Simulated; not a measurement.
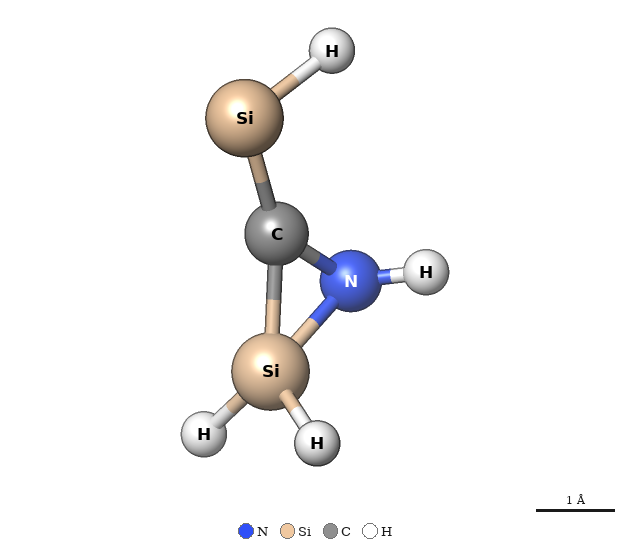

Source: calculation with the program.

The picture shows a molecular structure as a ball-and-stick model.

The species has charge −1 and is a spin singlet.

Which formula does it have?

CH4NSi2(-), 8 atoms: 1 carbon, 4 hydrogen, 1 nitrogen and 2 silicon.

How many atoms are distinct by symmetry?

8: 1 N, 1 Si, 1 C, 1 Si, 1 H, 1 H, 1 H, 1 H.

Which point group does it belong to?

C1.

The PBE0-D4/def2-TZVPD run behind this (8 atoms in its input) took 49 s of wall time on 2 threads of Arm Neoverse V2. The host was shared, so the time is rough. The program was a development build.
